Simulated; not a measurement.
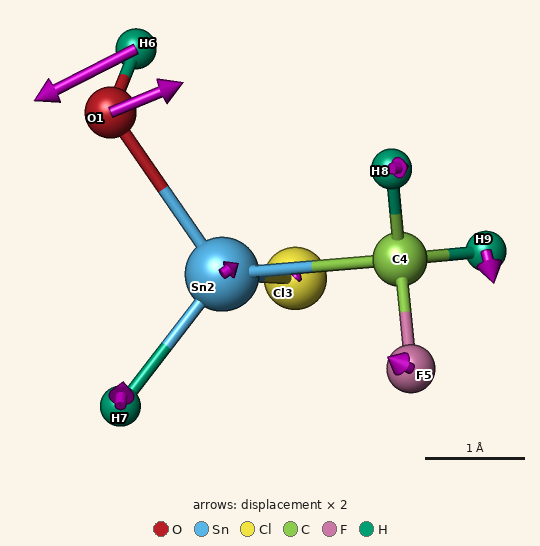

A relaxation of CH4ClFOSn. The starting structure is drawn; purple arrows show the displacements, magnified 2 times. The two geometries are superimposed by the best rigid fit.

Style: ball-and-stick. Shown from a free direction.

The start comes from PBE-D4/def2-SVP.

These are results of an electronic-structure code, RKS PBE0-D4/def2-TZVP, not measurements. Set-up: force threshold 0.005 eV/Å; at most 150 steps.

**What happened in the run?**

Over 21 accepted moves (25 points after the start) the energy falls by 2.38 kcal/mol. Largest force component: 0.95 eV/Å at the start, 0.0047 eV/Å at the end. The line search rejected the trial steps at points 7, 12, 16, 24 of the run, counted from 0. The forces were under the threshold at step 17 (counted from 0), but the run went on from there. The atom that moves furthest after the best rigid fit is H6 (0.59 Å). Largest moves by element: H 0.59 Å, O 0.41 Å, F 0.17 Å, Sn 0.11 Å, Cl 0.04 Å, C 0.02 Å. Among the contacts that change: O1–Sn2 2.008 → 1.956 Å, Sn2–C4 2.206 → 2.155 Å, Sn2–Cl3 2.385 → 2.336 Å, Sn2–H7 1.726 → 1.702 Å. Among the angles between lasting bonds that change: O1–Sn2–C4 111.1° → 104.0°, O1–Sn2–H7 106.5° → 111.6°, Sn2–O1–H6 109.6° → 114.2°. Among other motions, groups turn about O1–Sn2 by about 75°.

The PBE0-D4/def2-TZVP relaxation behind this (9 atoms in its input) took 95 s on 4 threads of Arm Neoverse V2. Command: `dft run in.yaml --threads 4 --pin off --events-out ev --progress --plain --max-ram 10444MiB`. The host was shared, so the time is rough. The program was a development build.
